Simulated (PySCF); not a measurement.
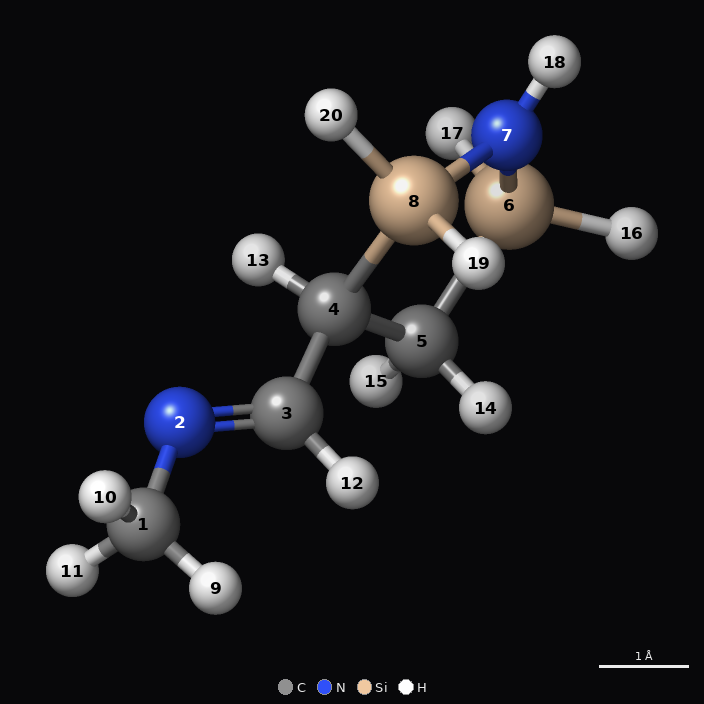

Numbered structure. The geometry was computed by an optimisation with PBE0-D3(BJ)/def2-SVP. No frequency run is at hand to confirm it as a minimum.

Estimate the angles N2–C3–H12, C3–C4–C5, C4–C5–Si6, C4–Si8–H20, C5–C4–H13, C5–Si6–H17, Si6–C5–H14, Si6–N7–H18, N7–Si6–H16, N7–Si8–H19, N7–Si8–H20, Si8–N7–H18.

| angle | degrees |
| --- | --- |
| N2–C3–H12 | 121.4 |
| C3–C4–C5 | 114.1 |
| C4–C5–Si6 | 108.7 |
| C4–Si8–H20 | 112.5 |
| C5–C4–H13 | 110.6 |
| C5–Si6–H17 | 112.8 |
| Si6–C5–H14 | 107.0 |
| Si6–N7–H18 | 122.8 |
| N7–Si6–H16 | 113.0 |
| N7–Si8–H19 | 113.5 |
| N7–Si8–H20 | 113.2 |
| Si8–N7–H18 | 122.4 |

Time and hardware: the PBE0-D3(BJ)/def2-SVP geometry optimisation behind this took 5 min (wall time) on one thread of Arm Neoverse N1. Shared host.
